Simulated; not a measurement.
**RbBr: single-point calculation**

The run: single-point calculation of RbBr (P6₃/mmc, 4 atoms in the cell). Method and program: DFT, PBE, plane waves, PAW, no spin polarisation.

The structure was built on a prototype by a generator; it need not be a known phase. Figures and captions count atoms from 1; the log counts them from 0 in places.

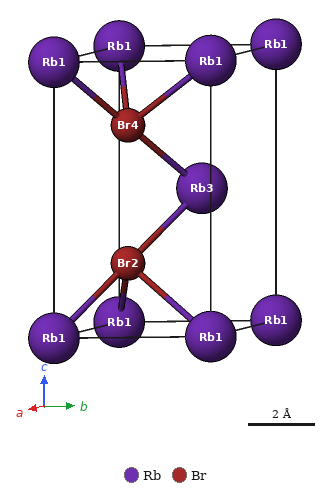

Figure 1. The structure as given in the input (ball-and-stick view of the cell of the calculation, seen at an oblique angle; atoms are numbered from 1 in the order of the input). Near neighbours in the crystal (not all of them lie inside the picture): Rb has 6 Br at 3.51 Å; Br has 6 Rb at 3.51 Å.

Key numbers

```tsv
quantity	value
outcome	converged
space group (tolerance 0.01 Å)	P6₃/mmc (194)
electrons treated	32
free energy	−12108.0334 eV
Fermi energy	2.995 eV
gap on the k-point mesh	3.85 eV
pressure	0.02 GPa
largest force (length of the vector)	under 0.001 eV/Å
hardware	1 thread of AMD EPYC (Zen 5), 176 GiB of memory available, shared host
wall time	6.2 s
peak memory	0.48 GiB
```

Settings chosen away from the usual ones: crystal.symmetry set to {"detect": false}.

Input file
```yaml
crystal:
  lattice:
    - [4.8344529829, 0.0, 0.0]
    - [-2.4172264914, 4.1867590966, 0.0]
    - [0.0, 0.0, 8.5243614602]
  atoms:
    - { symbol: Rb, position: [0.0, 0.0, 0.0] }
    - { symbol: Br, position: [0.6666666667, 0.3333333333, 0.25] }
    - { symbol: Rb, position: [0.3333333333, 0.6666666667, 0.5] }
    - { symbol: Br, position: [0.6666666667, 0.3333333333, 0.75] }
  symmetry: { detect: false }
basis:
  ecutwfc: 420
kpoints:
  mp_grid: { grid: [6, 6, 3] }
hamiltonian:
  xc: pbe
scf:
  occupations: { method: gaussian, width: 0.02 }
output:
  forces: true
  eigenvalues: true
  stress: true
```

Launch command:
```bash
dft run input.yaml --threads 1 --pin off --max-ram 2560MiB --backend cpu --events-out ev --progress --plain --runs-dir out
```

The program's output
```
Engine: dft, x86_64-unknown-linux-gnu
Pseudopotentials: kind: paw
Pseudopotential: Rb, paw, valence charge 9, recommended cutoff 420 eV (normal), Rb.paw
Pseudopotential: Br, paw, valence charge 7, recommended cutoff 420 eV (normal), Br.paw
Functional definition: PBE
  parameter kappa = 0.804
  parameter beta = 0.06672455060314922
  exchange = pbe_x(kappa = kappa, mu = beta*pi^2/3)
  correlation = pbe_c(beta = beta)
Crystal: 4 atoms, lattice volume = 172.539 Å³
Basis set: ecut = 420 eV, 3329 PW (Γ), exchange–correlation on 72×72×120 points (8 copies of the dense FFT grid, shifted against one another)
Bands: 20, of which v1, the nominal top of the filled ones, is band 16 counted from 1 (15 counted from 0)
Symmetry: 1 space group operations
k-points: 56 of 108 (time reversal used)
Non-local potential: Rb, projectors of the file, l = 0: 3, l = 1: 2, l = 2: 2
Non-local potential: Br, projectors of the file, l = 0: 2, l = 1: 2, l = 2: 2
PAW form: soft (Blöchl's): semilocal exchange-correlation on the pseudo side does not see the compensation charge
PAW one-centre angular grid: Rb, 110 points (default); XC on 64 Gauss nodes
PAW one-centre angular grid: Br, 110 points (default); XC on 64 Gauss nodes
Initial density: superposition of atomic densities (neutral atoms: chi_scale 0, normalization atom), corrected by the library's trained network
Initial wavefunctions: pseudopotential atomic-orbital guess
Functional: x = pbe(κ = 0.804, μ = 0.2195149727645171), c = pbe(β = 0.06672455060314922)
SCF iter   1: F=—  HF=-12108.032892 eV  |F-HF|=—  |Δ(HF+E_count)|=         —  Δρ=2.24e-4  dr2=6.43e-5  ethr=1.77e-3  ⟨swp⟩=10.7  Hψ=7111  notcnv=0
preconditioner: auto → Resta (q_TF=auto, 2.060 Å⁻¹)  ε∞=2.5  [insulator: Δε(μ)=3.853 eV  Ē_g=12.200 eV  σ=0.020 eV  W_gap=1.00  n_scr=22 (ndim 8)  ℏωp=15.0 eV  f_vac=0.115  D(μ)=0.00/eV (n_scr^D=0)  ε∞_Penn≈2.5]
SCF iter   2: F=—  HF=-12108.033317 eV  |F-HF|=—  |Δ(HF+E_count)|=   4.25e-4  Δρ=1.31e-4  dr2=2.74e-5  ethr=2.01e-7  ⟨swp⟩=3.7  Hψ=3742  notcnv=0
SCF iter   3: F=—  HF=-12108.033418 eV  |F-HF|=—  |Δ(HF+E_count)|=   1.01e-4  Δρ=5.02e-5  dr2=3.97e-6  ethr=8.55e-8  ⟨swp⟩=2.0  Hψ=2091  notcnv=0
SCF iter   4: F=—  HF=-12108.033418 eV  |F-HF|=—  |Δ(HF+E_count)|=   8.17e-8  Δρ=1.73e-5  dr2=3.89e-7  ethr=1.24e-8  ⟨swp⟩=2.0  Hψ=1479  notcnv=0
iter 5 did not close the SCF: its close was put off for the readings that it lacked (scf_convergence_deferred on its scf_iter line)
SCF iter   5: F=-12108.033419 eV  HF=-12108.033419 eV  |F-HF|=2.91e-8  |Δ(HF+E_count)|=   8.08e-7  Δρ=3.59e-6  dr2=2.26e-8  ethr=1.22e-9  ⟨swp⟩=2.2  Hψ=1804  notcnv=0
SCF iter   6: F=-12108.033419 eV  HF=-12108.033419 eV  |F-HF|=1.27e-9  |Δ(HF+E_count)|=   3.34e-8  Δρ=5.20e-7  dr2=6.24e-10  ethr=7.08e-11  ⟨swp⟩=2.4  Hψ=4197  notcnv=0
SCF 1 converged in 6 iterations: F = -12108.033419 eV  dr2 = 6.24e-10
  greatest PAW one-centre occupation: 0.973 electrons in one spin orbital (limit 2), on the Rb atom at site 0 (counted from 0), in its partial waves of l = 0
```

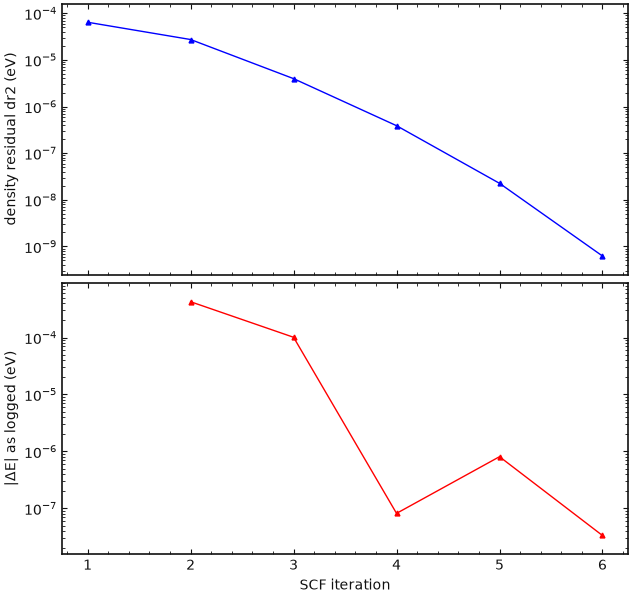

Figure 2. Convergence of the self-consistent field: density residual dr2 and size of the energy change against the SCF iteration. The residual falls at every step.

```
SCF converged after 6 iterations
Free energy (F): -12108.033419 eV
Harris-Foulkes:  -12108.033419 eV  (|F-HF|=1.27e-9)
Internal energy: -12108.033419 eV  (E = F + TS)
E sigma→0 (E₀):  -12108.033419 eV
Fermi energy:    2.995313 eV
--- Per-component energies (eV) ---
  E_band       = -229.123276
  E_kinetic    = 653.152774
  E_local      = -1660.136622  (includes V_loc(G=0)·N_el)
  E_nonlocal   = 486.438162
  E_hartree    = 435.792611
  E_xc         = -791.973384
  E_vxc        = -483.181547  (∫ρ·V_xc dr)
  E_paw        = -9729.109166  (= ΣΔE_a)
  E_vpaw       = -96.981537  (= ΣTr[D̂ρ^β])
  E_aug_tail   = -0.000002  (compensation charges beyond the density's cutoff)
  E_ewald      = -1502.197793
  E_smearing   = -0.000000  (= −TS)
  E_closure    = -0.000000  (closes the sum)
  Σ components = -12108.033419   (vs F -12108.033419, Δ=0.00e0)
--- Forces (eV/Å), atoms counted from 1 ---
  atom   1  Rb     0.00000019     0.00000007    -0.00000009
  atom   2  Br     0.00000017     0.00000003     0.00000024
  atom   3  Rb    -0.00000060    -0.00000001     0.00000010
  atom   4  Br     0.00000018    -0.00000006    -0.00000021
  max |Σ_I F_I| component: 6.65e-8 eV/Å
--- Stress (GPa, compression-positive) ---
        0.002138       0.000002       0.000001
        0.000002       0.002139       0.000001
        0.000001       0.000001       0.043552
  P = ⅓ Tr σ = 0.0159 GPa (0.159 kbar)
--- Band table (eV; the first three rows and the last of 56) ---
  k-point 0: bands = ["-23.8161", "-23.8114", "-11.2859", "-11.2815", "-7.8875", "-7.8875", "-7.8843", "-7.8843", "-7.8748", "-7.8047", "-0.2055", "0.7221", "0.7221", "0.7976", "0.7976", "1.0682", "4.9225", "7.5357", "7.6082", "7.6227"]
  k-point 1: bands = ["-23.8149", "-23.8126", "-11.2847", "-11.2825", "-7.8867", "-7.8867", "-7.8851", "-7.8851", "-7.8584", "-7.8234", "0.0551", "0.6743", "0.7396", "0.7396", "0.7773", "0.7773", "5.4338", "6.5282", "7.8226", "8.0535"]
  k-point 2: bands = ["-23.8144", "-23.8103", "-11.2873", "-11.2621", "-7.9231", "-7.9028", "-7.8853", "-7.8830", "-7.8742", "-7.8339", "-0.1115", "0.5028", "0.6899", "0.7194", "0.7453", "1.0439", "5.4765", "7.0074", "7.8018", "7.8059"]
  k-point 55: bands = ["-23.8085", "-23.8079", "-11.2765", "-11.2179", "-7.9855", "-7.9272", "-7.9221", "-7.9138", "-7.9096", "-7.8803", "0.0880", "0.2956", "0.3569", "0.6262", "0.6820", "0.7397", "6.6789", "7.2551", "7.9088", "8.1159"]
```

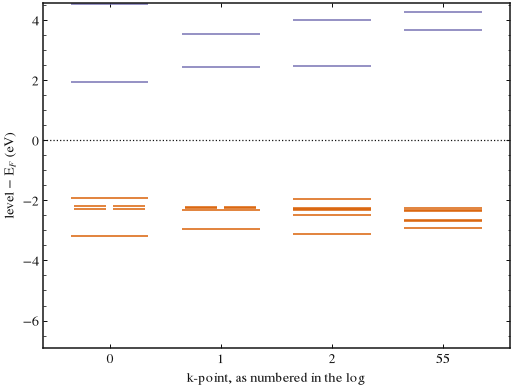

Figure 3. Kohn–Sham levels near the Fermi level (dotted) at the few k-points that the log prints; levels within 0.02 eV of each other stand side by side. Among these points the highest filled and lowest empty levels are 3.85 eV apart, which is the gap on the mesh.
